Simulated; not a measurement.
# GeH2F (SMILES [F][GeH2]): methods side by side

GeH2F: 4 atoms, total charge 0, spin state doublet. As SMILES, `[F][GeH2]`. The shape is that of a PBE0-D4/def2-TZVP optimisation.

Each level gives the electronic atomisation energy (eV). The values are calculated. Electronic energies at fixed atoms, without zero-point motion or spin-orbit coupling.

```
           level                    kind  program  value (eV)  less FCI/STO-3G  CPU time (all runs)
      UHF/STO-3G            Hartree–Fock  unnamed        9.48            -1.58               0.35 s
 U-revPBE/STO-3G                     GGA  unnamed       13.99            +2.93                8.1 s
 U-r2SCAN/STO-3G                meta-GGA  unnamed       14.03            +2.97                 28 s
U-r2SCAN0/STO-3G         hybrid meta-GGA  unnamed       13.41            +2.35                 20 s
    UPBE0/STO-3G           global hybrid  unnamed       13.58            +2.52                5.8 s
U-wB97M-V/STO-3G  range-separated hybrid  unnamed       14.16            +3.10                 49 s
   UHSE06/STO-3G  range-separated hybrid  unnamed       13.60            +2.54                8.9 s
  UB2PLYP/STO-3G           double hybrid  unnamed       12.80            +1.74                  4 s
 UCCSD(T)/STO-3G   coupled cluster or CI  unnamed       11.04            -0.02               0.66 s
      FCI/STO-3G      exact in the basis  unnamed       11.06             0.00                4.1 s
```

FCI/STO-3G is exact within its basis and frozen core, so for wave-function methods in that basis the difference is their error; functionals converge differently with the basis, so for them it is only a difference. All-electron rows without a relativistic Hamiltonian named are non-relativistic. The values span 9.48 to 14.16 eV. Spin contamination of the reference (⟨S²⟩ at least 0.1 too high) touches U-revPBE/STO-3G, U-r2SCAN/STO-3G, U-r2SCAN0/STO-3G, UPBE0/STO-3G, U-wB97M-V/STO-3G, UHSE06/STO-3G. All rows use very small basis sets, so none should be taken for the real molecule's value. In the correlated wave-function rows the outer d shell of Ge is correlated, in sets not made for it. In so small a basis fixed costs decide the times, and correlated methods can beat functionals. Times are those of the runs behind each value, whatever else they computed, on shared processors: orders of magnitude only.

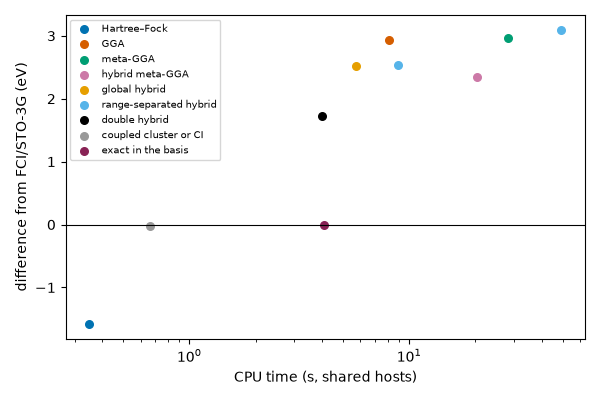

Difference from FCI/STO-3G against processor time, one point a level.

Timing: 38 timed runs behind this took 0.04 to 28 s of wall time each (median 0.44 s), on one thread of Arm Neoverse V1. Launch command of the longest: `dft run run.yaml --threads 1 --pin off --max-ram 2610MiB --events-out events.jsonl --progress --plain --runs-dir runs`. The hosts were shared, so the times are rough. The program was a development build.
